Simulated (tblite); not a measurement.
# C3H10FPSi (SMILES CCC(F)[SiH2]P), step by step

We compute a single-point energy (IPEA1-xTB), then the energy (IPEA1-xTB), then a single-point energy (IPEA1-xTB), then a single-point energy (IPEA1-xTB), then a single-point energy (IPEA1-xTB), then a single-point energy (IPEA1-xTB), then the energy (IPEA1-xTB) of C3H10FPSi. The setting varied is the dielectric constant. 

The calculation is run with tblite 0.8.0.

4 further runs of the same task are left out: 1 that didn't finish, 3 set aside as unsound or not needed.

## Step 1: The molecule

C3H10FPSi has 16 atoms, charge 0, and is taken as a singlet. SMILES: `CCC(F)[SiH2]P`. The shape is that of a GFN2-xTB optimisation. This is one conformer, not always the lowest.

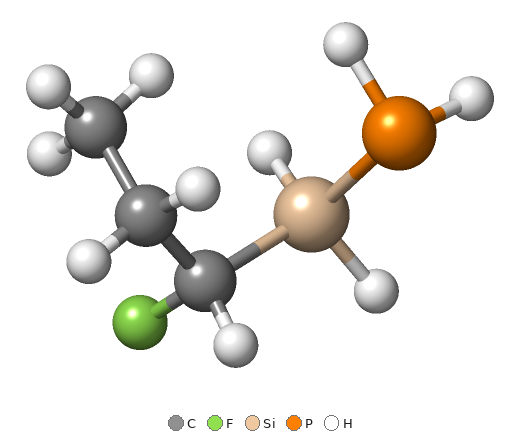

The structure, seen from a chosen angle (carbon grey, fluorine green, silicon light orange, phosphorus orange, hydrogen white).

## Step 2: The energy at IPEA1-xTB (ddCPCM ε = 1.5) (run 1)

Input file input.xyz:

```xyz
16

C      0.088430    -1.862100    -0.055730
C      1.158170    -0.785230    -0.178670
C      0.685550     0.418850    -0.984820
F      0.404110     0.015940    -2.286470
Si    -0.858670     1.333970    -0.288090
P     -0.404900     1.683300     1.878990
H     -0.262330    -2.152320    -1.043750
H     -0.760730    -1.500130     0.521860
H      0.491770    -2.741800     0.440430
H      1.451490    -0.424740     0.811900
H      2.042440    -1.209810    -0.661740
H      1.517580     1.128200    -1.085500
H     -0.958040     2.636880    -0.953030
H     -2.069770     0.560350    -0.580640
H     -1.563400     2.395170     2.124510
H     -0.961700     0.503460     2.340730
```

Input file job.py:

```python
"""IPEA1-xTB single point"""
import json
import numpy as np
from tblite.interface import Calculator
from tblite.interface import symbols_to_numbers

symbols = list(map(str, np.loadtxt("input.xyz", skiprows=2, usecols=0, dtype=str, ndmin=1)))
numbers = np.array(symbols_to_numbers(symbols))
positions = np.loadtxt("input.xyz", skiprows=2, usecols=(1, 2, 3), ndmin=2) / 0.52917721

calc = Calculator("IPEA1-xTB", numbers, positions, charge=0, uhf=0)
calc.add("ddX-solvation", 1.5, "cpcm")
result = calc.singlepoint()

print(f"total energy: {result.get('energy'):.8f} Eh")
eps = np.atleast_2d(result.get("orbital-energies")) * 27.211386
occ = np.atleast_2d(result.get("orbital-occupations"))
filled = occ.sum(axis=0) if eps.shape[0] == 1 else occ[0]
homo = np.nonzero(filled > 0.5)[0].max()
print("  MO   occupation   energy/eV")
for i in range(max(0, homo - 4), min(eps.shape[1], homo + 5)):
    print(f"{i + 1:4d} {filled[i]:10.4f} {eps[0, i]:12.4f}")
mu = result.get("dipole") * 2.541746
print(f"dipole: {np.linalg.norm(mu):.4f} D, components " + " ".join(f"{c:.4f}" for c in mu))
q = result.get("charges")
print("Charges:", " ".join(f"{s}{i + 1}={c:+.4f}" for i, (s, c) in enumerate(zip(symbols, q))))
out = {k: np.asarray(result.get(k)).tolist() for k in ("energy", "gradient", "charges", "dipole", "orbital-energies", "orbital-occupations")}
out.update(symbols=symbols, positions=(positions * 0.529177210903).tolist())
json.dump(out, open("results.json", "w"))
```

Launch:

```console
$ python job.py
```

The log of the run:

```text
------------------------------------------------------------
  cycle        total energy    energy error   density error
------------------------------------------------------------
      1     -22.72007464416  -2.2975915E+01   4.2039323E-01
      2     -22.74912311430  -2.9048470E-02   2.4912029E-01
      3     -22.71390165500   3.5221459E-02   7.1688789E-02
      4     -22.75555466759  -4.1653013E-02   1.1934789E-02
      5     -22.75652837147  -9.7370388E-04   4.6055786E-03
      6     -22.75665040060  -1.2202913E-04   1.0996127E-03
      7     -22.75665524482  -4.8442215E-06   2.6266028E-04
      8     -22.75665551873  -2.7390799E-07   1.3877189E-04
      9     -22.75665554094  -2.2206201E-08   2.3462163E-05
     10     -22.75665554247  -1.5326407E-09   9.5739763E-06
------------------------------------------------------------

 total:                                   0.216 sec
total energy: -22.75665554 Eh
  MO   occupation   energy/eV
  15     2.0000     -13.2477
  16     2.0000     -12.9979
  17     2.0000     -12.8116
  18     2.0000     -11.8769
  19     2.0000     -11.3188
  20     0.0000      -6.1091
  21     0.0000      -5.7825
  22     0.0000      -5.5120
  23     0.0000      -4.8682
dipole: 2.6661 D, components -0.5916 -0.2178 2.5905
Charges: C1=-0.0571 C2=-0.0275 C3=+0.0476 F4=-0.1957 Si5=+0.1550 P6=-0.1057 H7=+0.0163 H8=+0.0315 H9=+0.0236 H10=+0.0398 H11=+0.0261 H12=+0.0482 H13=-0.0488 H14=-0.0499 H15=+0.0502 H16=+0.0466
```

It took 0.32 s on 1 thread of Intel Xeon 6975P-C (Granite Rapids), shared host.

## Step 3: The energy at IPEA1-xTB (ddCPCM ε = 2) (run 2)

Input file molecule.xyz:

```xyz
16
start geometry
C      0.088430    -1.862100    -0.055730
C      1.158170    -0.785230    -0.178670
C      0.685550     0.418850    -0.984820
F      0.404110     0.015940    -2.286470
Si    -0.858670     1.333970    -0.288090
P     -0.404900     1.683300     1.878990
H     -0.262330    -2.152320    -1.043750
H     -0.760730    -1.500130     0.521860
H      0.491770    -2.741800     0.440430
H      1.451490    -0.424740     0.811900
H      2.042440    -1.209810    -0.661740
H      1.517580     1.128200    -1.085500
H     -0.958040     2.636880    -0.953030
H     -2.069770     0.560350    -0.580640
H     -1.563400     2.395170     2.124510
H     -0.961700     0.503460     2.340730
```

Input file job.py:

```python
"""IPEA1-xTB single point"""
import json
import numpy as np
from tblite.interface import Calculator
from tblite.interface import symbols_to_numbers

symbols = list(map(str, np.loadtxt("molecule.xyz", skiprows=2, usecols=0, dtype=str, ndmin=1)))
numbers = np.array(symbols_to_numbers(symbols))
positions = np.loadtxt("molecule.xyz", skiprows=2, usecols=(1, 2, 3), ndmin=2) / 0.52917721

xtb = Calculator("IPEA1-xTB", numbers, positions, charge=0, uhf=0)
xtb.add("ddX-solvation", 2, "cpcm")
wfn = xtb.singlepoint()

print(f"Energy: {wfn.get('energy'):.8f} Eh")
eps = np.atleast_2d(wfn.get("orbital-energies")) * 27.211386
occ = np.atleast_2d(wfn.get("orbital-occupations"))
filled = occ.sum(axis=0) if eps.shape[0] == 1 else occ[0]
homo = np.nonzero(filled > 0.5)[0].max()
print("  MO   occupation   energy/eV")
for i in range(max(0, homo - 4), min(eps.shape[1], homo + 5)):
    print(f"{i + 1:4d} {filled[i]:10.4f} {eps[0, i]:12.4f}")
mu = wfn.get("dipole") * 2.541746
print(f"dipole: {np.linalg.norm(mu):.4f} D, components " + " ".join(f"{c:.4f}" for c in mu))
q = wfn.get("charges")
print("Charges:", " ".join(f"{s}{i + 1}={c:+.4f}" for i, (s, c) in enumerate(zip(symbols, q))))
out = {k: np.asarray(wfn.get(k)).tolist() for k in ("energy", "gradient", "charges", "dipole", "orbital-energies", "orbital-occupations")}
out.update(symbols=symbols, positions=(positions * 0.529177210903).tolist())
json.dump(out, open("results.json", "w"))
```

Launch:

```console
$ python job.py
```

The log of the run:

```text
------------------------------------------------------------
  cycle        total energy    energy error   density error
------------------------------------------------------------
      1     -22.72134560458  -2.2977186E+01   4.2039323E-01
      2     -22.74963321892  -2.8287614E-02   2.4919385E-01
      3     -22.71505598113   3.4577238E-02   7.1441235E-02
      4     -22.75601022377  -4.0954243E-02   1.1864246E-02
      5     -22.75695846618  -9.4824241E-04   4.5292077E-03
      6     -22.75707366625  -1.1520007E-04   1.1594892E-03
      7     -22.75707848782  -4.8215662E-06   2.8993650E-04
      8     -22.75707890948  -4.2166509E-07   1.3782588E-04
      9     -22.75707893178  -2.2296497E-08   2.5782640E-05
     10     -22.75707893370  -1.9243203E-09   9.4689332E-06
------------------------------------------------------------

 total:                                   0.216 sec
Energy: -22.75707893 Eh
  MO   occupation   energy/eV
  15     2.0000     -13.2449
  16     2.0000     -12.9873
  17     2.0000     -12.7957
  18     2.0000     -11.8744
  19     2.0000     -11.2977
  20     0.0000      -6.0942
  21     0.0000      -5.7594
  22     0.0000      -5.4890
  23     0.0000      -4.8493
dipole: 2.7248 D, components -0.5852 -0.2102 2.6529
Charges: C1=-0.0572 C2=-0.0275 C3=+0.0472 F4=-0.1996 Si5=+0.1544 P6=-0.1049 H7=+0.0145 H8=+0.0326 H9=+0.0242 H10=+0.0418 H11=+0.0259 H12=+0.0493 H13=-0.0499 H14=-0.0513 H15=+0.0517 H16=+0.0488
```

Wall time 0.32 s (1 thread of Intel Xeon 6975P-C (Granite Rapids), shared host).

Runs 3 to 6 aren't shown in full; the table further down has their settings and results.

## Step 4: The energy at IPEA1-xTB (ddCPCM ε = 80) (run 7)

Edit molecule.xyz of step 3 so:

```diff
@@ -1,3 +1,3 @@
 16
-start geometry
+
 C      0.088430    -1.862100    -0.055730
```

Input file xtb_job.py:

```python
# IPEA1-xTB single point
import json
import numpy as np
from tblite.interface import Calculator
from tblite.interface import symbols_to_numbers

symbols = list(map(str, np.loadtxt("molecule.xyz", skiprows=2, usecols=0, dtype=str, ndmin=1)))
numbers = np.array(symbols_to_numbers(symbols))
positions = np.loadtxt("molecule.xyz", skiprows=2, usecols=(1, 2, 3), ndmin=2) / 0.52917721

xtb = Calculator("IPEA1-xTB", numbers, positions, charge=0, uhf=0)
xtb.add("ddX-solvation", 80, "cpcm")
result = xtb.singlepoint()

print(f"Total energy: {result.get('energy') * 2625.4996:.8f} kJ/mol")
eps = np.atleast_2d(result.get("orbital-energies")) * 27.211386
occ = np.atleast_2d(result.get("orbital-occupations"))
filled = occ.sum(axis=0) if eps.shape[0] == 1 else occ[0]
homo = np.nonzero(filled > 0.5)[0].max()
print(f"HOMO {eps[0, homo]:.4f} eV")
if homo + 1 < eps.shape[1]:
    print(f"LUMO {eps[0, homo + 1]:.4f} eV, gap {eps[0, homo + 1] - eps[0, homo]:.4f} eV")
mu = result.get("dipole") * 2.541746
print(f"dipole: {np.linalg.norm(mu):.4f} D, components " + " ".join(f"{c:.4f}" for c in mu))
q = result.get("charges")
print("Charges:", " ".join(f"{s}{i + 1}={c:+.4f}" for i, (s, c) in enumerate(zip(symbols, q))))
out = {k: np.asarray(result.get(k)).tolist() for k in ("energy", "gradient", "charges", "dipole", "orbital-energies", "orbital-occupations")}
out.update(symbols=symbols, positions=(positions * 0.529177210903).tolist())
json.dump(out, open("results.json", "w"))
```

Launch:

```console
$ python xtb_job.py
```

The log of the run:

```text
------------------------------------------------------------
  cycle        total energy    energy error   density error
------------------------------------------------------------
      1     -22.72506316380  -2.2980904E+01   4.2039323E-01
      2     -22.75144333432  -2.6380171E-02   2.4942045E-01
      3     -22.71851005057   3.2933284E-02   7.0635496E-02
      4     -22.75753397557  -3.9023925E-02   1.1652537E-02
      5     -22.75842936714  -8.9539157E-04   4.2577073E-03
      6     -22.75852584598  -9.6478837E-05   1.2571950E-03
      7     -22.75852962584  -3.7798617E-06   3.9093041E-04
      8     -22.75853050645  -8.8061263E-07   1.5068899E-04
      9     -22.75853052635  -1.9894912E-08   3.6105428E-05
     10     -22.75853053399  -7.6399900E-09   6.6084755E-06
------------------------------------------------------------

 total:                                   0.219 sec
Total energy: -59752.51281357 kJ/mol
HOMO -11.2237 eV
LUMO -6.0495 eV, gap 5.1742 eV
dipole: 2.9528 D, components -0.5599 -0.1842 2.8934
Charges: C1=-0.0575 C2=-0.0273 C3=+0.0460 F4=-0.2129 Si5=+0.1512 P6=-0.1010 H7=+0.0078 H8=+0.0367 H9=+0.0263 H10=+0.0494 H11=+0.0253 H12=+0.0527 H13=-0.0547 H14=-0.0567 H15=+0.0573 H16=+0.0575
```

It took 0.32 s on 1 thread of Intel Xeon 6975P-C (Granite Rapids), shared host.

## Step 5: Overview of the runs

```tsv
run	level	dielectric constant	energy (Eh)	dipole moment (D)	HOMO energy (eV)	LUMO energy (eV)	wall time
1	IPEA1-xTB (ddCPCM ε = 1.5)	1.5	-22.756656	2.67	-11.32	-6.11	0.32 s
2	IPEA1-xTB (ddCPCM ε = 2)	2	-22.757079	2.72	-11.30	-6.09	0.32 s
3	IPEA1-xTB (ddCPCM ε = 4)	4	-22.757778	2.83	-11.26	-6.07	0.32 s
4	IPEA1-xTB (ddCPCM ε = 8)	8	-22.758161	2.89	-11.24	-6.06	0.32 s
5	IPEA1-xTB (ddCPCM ε = 20)	20	-22.758405	2.93	-11.23	-6.05	0.32 s
6	IPEA1-xTB (ddCPCM ε = 40)	40	-22.758488	2.95	-11.23	-6.05	0.4 s
7	IPEA1-xTB (ddCPCM ε = 80)	80	-22.758531	2.95	-11.22	-6.05	0.32 s
```

## Step 6: Outcome

```
                                  quantity         value
            run 7, IPEA1-xTB: total energy  -22.75853 Eh
           run 7, IPEA1-xTB: dipole moment        2.95 D
             run 7, IPEA1-xTB: HOMO energy     -11.22 eV
             run 7, IPEA1-xTB: LUMO energy      -6.05 eV
           run 7, IPEA1-xTB: HOMO–LUMO gap       5.17 eV
run 7, IPEA1-xTB: largest force on an atom    1.248 eV/Å
```

What this shows: Over the runs the total energy spans 0.051 eV. All runs together took 2.3 s, the longest 0.4 s.
